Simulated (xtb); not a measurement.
## Geometry relaxation of ZrBrF$_{3}$ (part 1 of 3)

The run: geometry relaxation of ZrBrF$_{3}$. Method and program: GFN1-xTB (xtb 6.7.1).

The geometry comes from this level: GFN2-xTB.

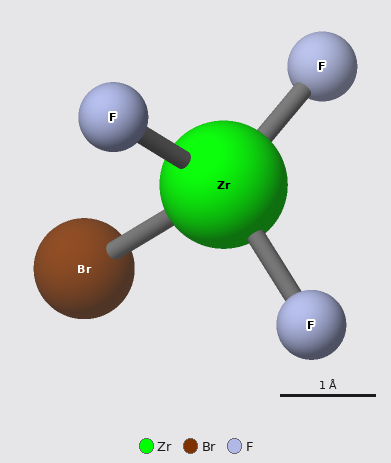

The input geometry (ball-and-stick view, seen at a tilt). Sticks mark near contacts. Bond lengths as drawn: Br–Zr 2.46 Å and F–Zr 1.84 Å.

### Results in brief

- outcome: converged
- electrons treated: 32
- total energy: −20.977949 hartree
- dispersion energy: −0.001391 hartree
- basis functions: 32
- HOMO: −12.30 eV
- LUMO: −9.24 eV
- zero-point energy: 0.006244 hartree
- dipole moment: 0.53 D
- wavenumbers, lowest and highest: 91 and 617 cm⁻¹
- hardware: 1 thread of Intel Xeon (Sapphire Rapids), 64 GiB of memory available, shared host
- peak memory: 0.069 GiB

### Input (struc.xyz)
```
5

Zr    -0.000360     0.002050    -0.223350
Br     0.005930    -0.016130     2.234210
F      1.781220     0.009160    -0.675460
F     -0.897230     1.547020    -0.656850
F     -0.889550    -1.542100    -0.678550
```

### File xcontrol
```
$chrg 0
$spin 0
$end
```

Run as:
```bash
xtb -I xcontrol --ohess vtight --gfn 1 -- struc.xyz > out.txt
```

### Log
```
* xtb version 6.7.1
   ID    Z sym.   atoms
    1   40 Zr     1
    2   35 Br     2
    3    9 F      3-5

           -------------------------------------------------
          |                Calculation Setup                |
           -------------------------------------------------

          program call               : xtb -I xcontrol --ohess vtight --gfn 1 -- struc.xyz
          coordinate file            : struc.xyz
          omp threads                :                     1

           -------------------------------------------------
          |                 G F N 1 - x T B                 |
           -------------------------------------------------

      * Hamiltonian:
        H0-scaling (s, p, d)           1.850000    2.250000    2.000000
        zeta-weighting                 0.000000
      * Dispersion:
        s8                             2.400000
        a1                             0.630000
        a2                             5.000000
        s9                             0.000000
      * Repulsion:
        kExp                           1.500000
        rExp                           1.000000
      * Coulomb:
        alpha                          2.000000
        third order                    atomic
        anisotropic                    false
      * Halogen bond correction:
        rad-scale                      1.300000
        damping                        0.440000

          ...................................................
          :                      SETUP                      :
          :.................................................:
          :  # basis functions                  32          :
          :  # atomic orbitals                  30          :
          :  # shells                           12          :
          :  # electrons                        32          :
          :  # halogen bonds                     0          :
          :  max. iterations                   250          :
          :  Hamiltonian                  GFN1-xTB          :
          :  restarted?                      false          :
          :  GBSA solvation                  false          :
          :  PC potential                    false          :
          :  electronic temp.          300.0000000     K    :
          :  accuracy                    1.0000000          :
          :  -> integral cutoff          0.2500000E+02      :
          :  -> integral neglect         0.1000000E-07      :
          :  -> SCF convergence          0.1000000E-05 Eh   :
          :  -> wf. convergence          0.2000000E-04 e    :
          :  Broyden damping             0.4000000          :
          :  net charge                          0          :
          :  unpaired electrons                  0          :
          ...................................................

 iter      E             dE          RMSdq      gap      omega  full diag
   1    -20.7016640 -0.207017E+02  0.896E+00    1.47       0.0  T
   2    -20.8099874 -0.108323E+00  0.763E+00    5.56       1.0  T
   3    -20.9957103 -0.185723E+00  0.447E+00    4.62       1.0  T
   4    -19.6816275  0.131408E+01  0.137E+01    1.00       1.0  T
   5    -21.0202694 -0.133864E+01  0.136E+00    3.94       1.0  T
   6    -21.0168551  0.341428E-02  0.152E+00    4.03       1.0  T
   7    -21.0147173  0.213789E-02  0.162E+00    4.10       1.0  T
   8    -21.0209336 -0.621638E-02  0.128E+00    3.87       1.0  T
   9    -21.0310416 -0.101080E-01  0.320E-01    3.31       1.0  T
  10    -21.0315178 -0.476219E-03  0.166E-01    3.23       1.0  T
  11    -21.0316780 -0.160148E-03  0.610E-02    3.18       1.0  T
  12    -21.0317018 -0.238063E-04  0.142E-02    3.15       3.2  T
  13    -21.0317031 -0.134424E-05  0.133E-03    3.15      33.5  T
  14    -21.0317031 -0.901561E-08  0.636E-04    3.15      70.4  T
  15    -21.0317031 -0.273180E-08  0.185E-05    3.15    2418.3  T
  16    -21.0317031 -0.333600E-11  0.597E-07    3.15   74882.4  T

   *** convergence criteria satisfied after 16 iterations ***

         #    Occupation            Energy/Eh            Energy/eV
      -------------------------------------------------------------
         1        2.0000           -0.8298044             -22.5801
       ...           ...                  ...                  ...
        10        2.0000           -0.5147858             -14.0080
        11        2.0000           -0.5139284             -13.9847
        12        2.0000           -0.5138297             -13.9820
        13        2.0000           -0.5100052             -13.8779
        14        2.0000           -0.4705246             -12.8036
        15        2.0000           -0.4578463             -12.4586
        16        2.0000           -0.4578452             -12.4586 (HOMO)
        17                         -0.3422319              -9.3126 (LUMO)
        18                         -0.3422092              -9.3120
        19                         -0.3191795              -8.6853
        20                         -0.2976994              -8.1008
        21                         -0.2976556              -8.0996
       ...                                ...                  ...
        30                          0.4394325              11.9576
      -------------------------------------------------------------
                  HL-Gap            0.1156133 Eh            3.1460 eV
             Fermi-level           -0.4000385 Eh          -10.8856 eV

 SCC (total)                   0 d,  0 h,  0 min,  0.005 sec
 SCC setup                      ...        0 min,  0.000 sec (  1.176%)
 Dispersion                     ...        0 min,  0.000 sec (  0.419%)
 classical contributions        ...        0 min,  0.000 sec (  0.176%)
 integral evaluation            ...        0 min,  0.001 sec ( 23.405%)
 iterations                     ...        0 min,  0.002 sec ( 39.089%)
 molecular gradient             ...        0 min,  0.002 sec ( 34.144%)
 printout                       ...        0 min,  0.000 sec (  1.466%)

         :::::::::::::::::::::::::::::::::::::::::::::::::::::
         ::                     SUMMARY                     ::
         :::::::::::::::::::::::::::::::::::::::::::::::::::::
         :: total energy             -20.974120870573 Eh    ::
         :: gradient norm              0.043925143126 Eh/a0 ::
         :: HOMO-LUMO gap              3.145998097507 eV    ::
         ::.................................................::
         :: SCC energy               -21.031703134460 Eh    ::
         :: -> electrostatic           0.141984769027 Eh    ::
         :: repulsion energy           0.058984978371 Eh    ::
         :: dispersion energy         -0.001402714484 Eh    ::
         :: halogen bond corr.         0.000000000000 Eh    ::
         :: add. restraining           0.000000000000 Eh    ::
         :: total charge               0.000000000000 e     ::
         :::::::::::::::::::::::::::::::::::::::::::::::::::::

      -----------------------------------------------------------
     |                   =====================                   |
     |                        A N C O P T                        |
     |                   =====================                   |
     |               Approximate Normal Coordinate               |
     |                Rational Function Optimizer                |
      -----------------------------------------------------------
      -----------------------------------------------------------
     |                   =====================                   |
     |                        A N C O P T                        |
     |                   =====================                   |
     |               Approximate Normal Coordinate               |
     |                Rational Function Optimizer                |
      -----------------------------------------------------------

          ...................................................
          :                      SETUP                      :
          :.................................................:
          :   optimization level         verytight          :
          :   max. optcycles                   200          :
          :   ANC micro-cycles                  20          :
          :   degrees of freedom                 9          :
          :.................................................:
          :   RF solver                   davidson          :
          :   write xtbopt.log                true          :
          :   linear?                        false          :
          :   energy convergence         0.1000000E-06 Eh   :
          :   grad. convergence          0.2000000E-03 Eh/α :
          :   maxmium RF displ.          1.0000000          :
          :   Hlow (freq-cutoff)         0.1000000E-01      :
          :   Hmax (freq-cutoff)         5.0000000          :
          :   S6 in model hess.         20.0000000          :
          ...................................................

generating ANC from exact Hessian ...
Using Lindh-Hessian (1995)
 Shifting diagonal of input Hessian by    7.7162637353822474E-003
 Lowest  eigenvalues of input Hessian
    0.000000    0.000000    0.000000    0.000000    0.000000    0.000000
    0.010000    0.010003    0.019989    0.041172    0.041270    0.065554
    0.425927    0.861913    0.863964
 Highest eigenvalues
    0.041172    0.041270    0.065554    0.425927    0.861913    0.863964

........................................................................
.............................. CYCLE    1 ..............................
........................................................................

 iter      E             dE          RMSdq      gap      omega  full diag
   1    -21.0317031 -0.210317E+02  0.384E-06    3.15       0.0  T
   2    -21.0317031  0.426326E-13  0.396E-06    3.15   11304.8  T
   3    -21.0317031 -0.156319E-12  0.610E-07    3.15   73286.2  T
     SCC iter.                  ...        0 min,  0.001 sec
     gradient                   ...        0 min,  0.002 sec
 * total energy  :   -20.9741209 Eh     change       -0.2486900E-13 Eh
   gradient norm :     0.0439252 Eh/α   predicted     0.0000000E+00 (-100.00%)
   displ. norm   :     0.5435629 α      lambda       -0.2004117E-01
   maximum displ.:     0.3929910 α      in ANC's #6, #3, #7, ...

........................................................................
.............................. CYCLE    2 ..............................
........................................................................

 iter      E             dE          RMSdq      gap      omega  full diag
   1    -20.9897803 -0.209898E+02  0.820E-01    2.69       0.0  T
   2    -20.9746408  0.151395E-01  0.175E+00    1.43       1.0  T
   3    -20.9992055 -0.245647E-01  0.138E-01    2.02       1.0  T
   4    -20.9991728  0.327464E-04  0.123E-01    1.99       1.0  T
   5    -20.9991873 -0.145560E-04  0.448E-02    2.00       1.0  T
   6    -20.9992045 -0.171392E-04  0.142E-02    2.01       3.2  T
   7    -20.9992052 -0.747586E-06  0.981E-03    2.02       4.6  T
   8    -20.9992059 -0.711825E-06  0.116E-04    2.02     385.9  T
   9    -20.9992059 -0.905089E-10  0.267E-05    2.02    1674.1  T
     SCC iter.                  ...        0 min,  0.001 sec
     gradient                   ...        0 min,  0.002 sec
 * total energy  :   -20.9616567 Eh     change        0.1246417E-01 Eh
   gradient norm :     0.0717691 Eh/α   predicted    -0.1298128E-01 (-204.15%)
   displ. norm   :     0.2895174 α      lambda       -0.1950081E-01
   maximum displ.:     0.2825602 α      in ANC's #6, #3, #7, ...

........................................................................
.............................. CYCLE    3 ..............................
........................................................................

 iter      E             dE          RMSdq      gap      omega  full diag
   1    -21.0178604 -0.210179E+02  0.470E-01    2.46       0.0  T
   2    -21.0169510  0.909427E-03  0.713E-01    3.12       1.0  T
   3    -21.0205319 -0.358090E-02  0.183E-01    2.83       1.0  T
   4    -21.0206464 -0.114538E-03  0.111E-01    2.79       1.0  T
   5    -21.0206830 -0.366552E-04  0.223E-02    2.74       2.0  T
   6    -21.0206874 -0.434560E-05  0.320E-03    2.75      14.0  T
   7    -21.0206875 -0.617035E-07  0.105E-03    2.75      42.8  T
   8    -21.0206875 -0.779901E-08  0.433E-06    2.75   10338.0  T
   9    -21.0206875 -0.710543E-13  0.185E-06    2.75   24214.9  T
     SCC iter.                  ...        0 min,  0.001 sec
     gradient                   ...        0 min,  0.002 sec
 * total energy  :   -20.9762419 Eh     change       -0.1458522E-01 Eh
   gradient norm :     0.0287448 Eh/α   predicted    -0.1056769E-01 ( -27.55%)
   displ. norm   :     0.2151074 α      lambda       -0.5777899E-02
   maximum displ.:     0.1879927 α      in ANC's #6, #3, #7, ...

........................................................................
.............................. CYCLE    4 ..............................
........................................................................
```

Run time: the xtb run behind this (5 atoms in its input) took 0.18 s of wall time on one thread of Intel Xeon Platinum 8488C (Sapphire Rapids). The machine was shared with other jobs, which can slow a run.
